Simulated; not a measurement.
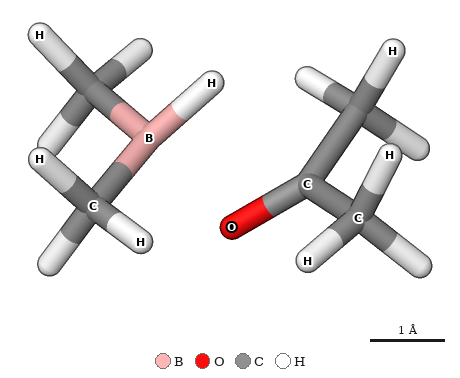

Starting structure of C5H13BO. The picture is a stick view, seen from a free direction.

The reaction that was planned forms B1–H6 and breaks B1–O2, C3–H6 (atoms numbered from 1 in input order).

The calculation used RKS PBE0-D4/def2-TZVP.

Input file:
```yaml
crystal:
  periodic: [false, false, false]
  atoms:
    - {symbol: B, position_ang: [0.570506, -0.420204, 0.793081]}
    - {symbol: O, position_ang: [0.701154, 0.247405, -0.929977]}
    - {symbol: C, position_ang: [-0.515414, 0.484487, -0.978638]}
    - {symbol: C, position_ang: [-1.461803, -0.500229, -1.595824]}
    - {symbol: C, position_ang: [-1.043856, 1.848326, -0.651891]}
    - {symbol: H, position_ang: [-0.651860, -0.281106, 0.982508]}
    - {symbol: C, position_ang: [1.466923, 0.598478, 1.618118]}
    - {symbol: C, position_ang: [1.021830, -1.930785, 0.602151]}
    - {symbol: H, position_ang: [-2.450777, -0.478325, -1.119128]}
    - {symbol: H, position_ang: [-1.591592, -0.208409, -2.652692]}
    - {symbol: H, position_ang: [-1.034531, -1.509228, -1.567974]}
    - {symbol: H, position_ang: [-0.322522, 2.400909, -0.039179]}
    - {symbol: H, position_ang: [-2.023977, 1.801493, -0.158758]}
    - {symbol: H, position_ang: [-1.175711, 2.386449, -1.606785]}
    - {symbol: H, position_ang: [1.111731, 1.640567, 1.598485]}
    - {symbol: H, position_ang: [1.461246, 0.283910, 2.676953]}
    - {symbol: H, position_ang: [2.515128, 0.588494, 1.278366]}
    - {symbol: H, position_ang: [2.058081, -2.003719, 0.234639]}
    - {symbol: H, position_ang: [0.986226, -2.428753, 1.587434]}
    - {symbol: H, position_ang: [0.379217, -2.519762, -0.070689]}
basis:
  gaussian: {orbitals: def2-TZVP}
hamiltonian: {xc: pbe0, dispersion: d4}
saddle:
  f_tol: 0.01
  max_steps: 50
  order_check: false
  mode_guess:
    - [-0.0641, -0.1965, 0.5221]
    - [-0.0861, 0.1166, -0.2540]
    - [0.0020, 0.1522, -0.3791]
    - [-0.0336, 0.0410, -0.1307]
    - [-0.0269, 0.0697, -0.1183]
    - [0.0238, -0.1611, 0.3838]
    - [0.0693, -0.0281, 0.0662]
    - [0.0702, -0.0446, 0.0610]
    - [0.0210, 0.0450, -0.0128]
    - [-0.1563, -0.0994, -0.1473]
    - [0.0249, 0.0661, -0.0347]
    - [0.0061, -0.0213, -0.0719]
    - [0.0132, -0.0373, -0.0418]
    - [-0.1038, 0.2110, -0.0207]
    - [-0.0210, -0.0582, -0.0060]
    - [0.1060, 0.0729, 0.1004]
    - [0.0415, -0.0295, 0.0116]
    - [0.0503, -0.0097, 0.0235]
    - [0.0675, -0.1499, 0.0103]
    - [-0.0039, 0.0612, 0.0385]
```

> What does the optimiser find from here?

The search converged after 12 steps with a largest force component of 0.00033 eV/Å and a curvature of −1.48 eV/Å² along the mode that it followed. H12 moves most after the best rigid fit: 0.048 Å. Largest moves by element: H 0.048 Å, B 0.022 Å, C 0.019 Å, O 0.017 Å. Near-neighbour distances that change, for instance: B1–C3 2.266 → 2.235 Å, B1–H6 1.245 → 1.235 Å, C4–H11 1.096 → 1.087 Å, C4–H10 1.104 → 1.096 Å. The run took about 90 s of wall time on a shared GPU.

Final geometry:

```xyz
20

B     0.5691   -0.4107    0.7729
O     0.7114    0.2517   -0.9432
C    -0.5089    0.4792   -0.9707
C    -1.4545   -0.5058   -1.5791
C    -1.0388    1.8373   -0.6400
H    -0.6442   -0.2674    0.9516
C     1.4588    0.5998    1.6056
C     1.0123   -1.9201    0.5958
H    -2.4311   -0.4844   -1.0961
H    -1.5937   -0.2140   -2.6269
H    -1.0296   -1.5064   -1.5550
H    -0.3401    2.3740   -0.0029
H    -2.0265    1.7883   -0.1821
H    -1.1360    2.3844   -1.5853
H     1.1139    1.6367    1.5839
H     1.4455    0.2880    2.6568
H     2.5017    0.5859    1.2761
H     2.0438   -1.9992    0.2408
H     0.9665   -2.4118    1.5749
H     0.3803   -2.5057   -0.0767
```

Hardware used: one NVIDIA H100 GPU, with 2 threads (processor not recorded). The GPU was shared, and the program was a development build.
